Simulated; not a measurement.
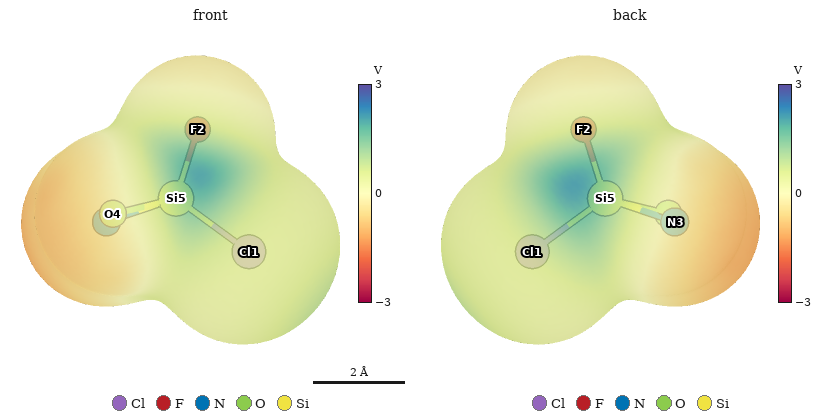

ClFNOSi (doublet). The molecular electrostatic potential painted on the density surface at 0.001 e/bohr³, seen from the front and from behind; red is negative and blue positive.

Geometry: PBE0-D3(BJ)/def2-SVP.

All numbers below come from an electronic-structure code, isolated molecule in a Gaussian basis; Kohn-Sham density functional theory, functional PBE0.

```yaml
atoms:
  - { symbol: Cl, position_ang: [-0.1123, 1.1580, -1.3355] }
  - { symbol: F, position_ang: [-0.7884, -1.1167, 0.4019] }
  - { symbol: N, position_ang: [1.8875, -0.1210, 0.9782] }
  - { symbol: O, position_ang: [0.9085, 0.7193, 1.6394] }
  - { symbol: Si, position_ang: [0.3298, 0.0095, 0.2498] }
```

### Describe the electrostatic potential map.

The most negative region (about −1.1 V) lies over N3, the most positive (about +2.1 V) over Si5. Cl1 shows a σ-hole: about +0.9 V at the tip opposite its bond, against about +0.4 V on its flanks. N3 is a likely acceptor of a hydrogen bond.

The run behind this (5 atoms in its input) took 19 s of wall time on one thread of Intel Xeon Platinum 8259CL (Skylake/Cascade Lake). The host was shared, so the time is rough. The program was a development build.
